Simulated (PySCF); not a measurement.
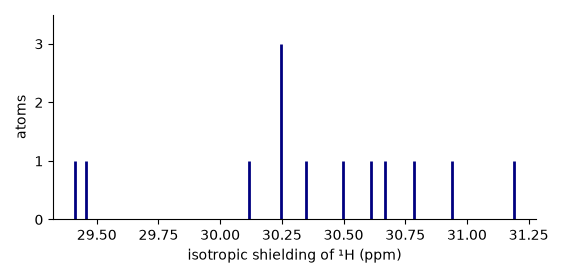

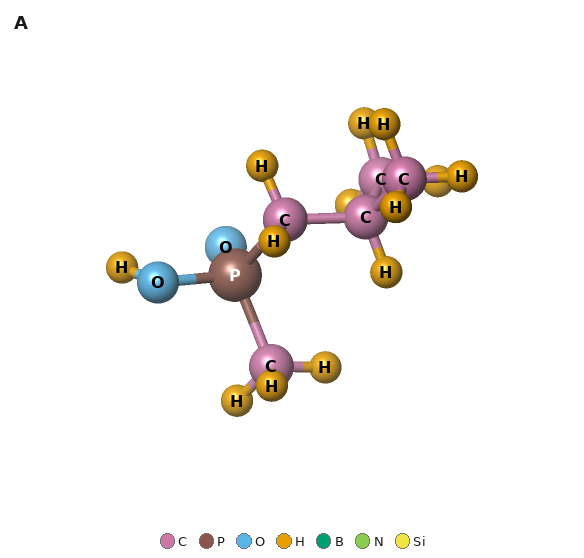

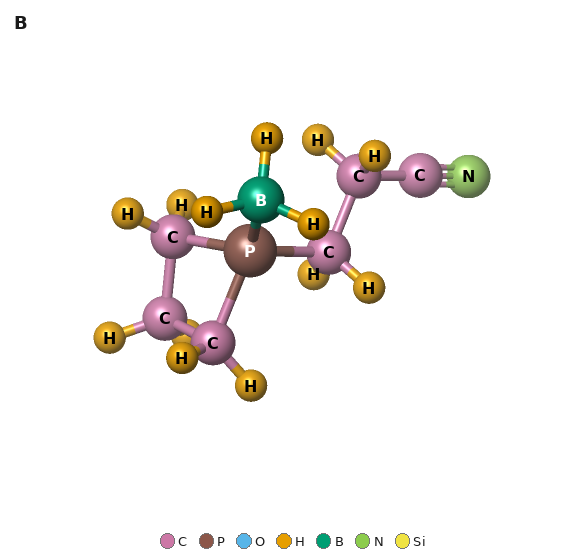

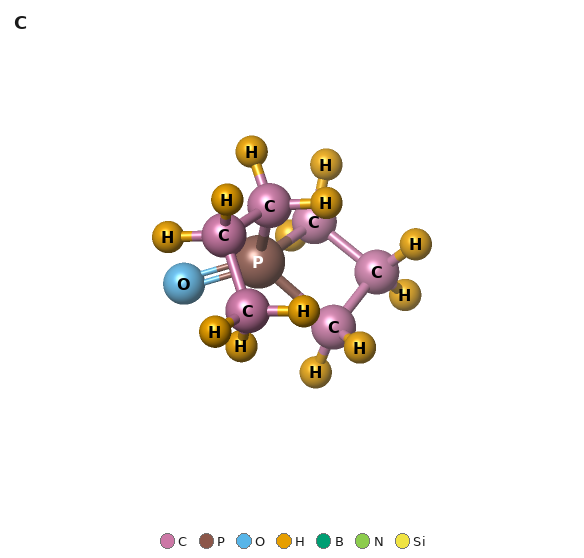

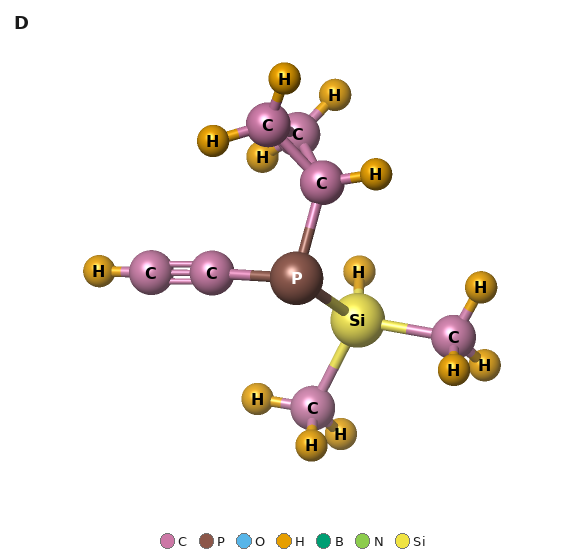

The sticks are computed shieldings of one of the molecules, for one fixed geometry (GFN2-xTB) with near-equal lines merged to their mean. Low shielding means a high chemical shift. Method: GIAO PBE0/pcSseg-1 NMR shielding, non-relativistic, gas phase (PySCF 2.14.0).

Match the spectrum to a structure.

Answer. A, `CC(C)C[P@](C)(=O)O`. Its 13 H atoms give lines at 29.41, 29.46, 30.12, 30.25 (3 atoms), 30.35, 30.50, 30.61, 30.67, 30.79, 30.94, 31.19 ppm.

The geometry is semi-empirical. Around B, P, Si such bond lengths and angles can be off by a tenth of an ångström or more and by several degrees, and values that hang on the shape move with them.

Time and hardware: 4 timed runs behind this (PBE0/pcSseg-1 NMR shielding; inputs of 21 to 22 atoms) needed 1.8 to 3 min of wall time each, on one thread (processor not recorded).
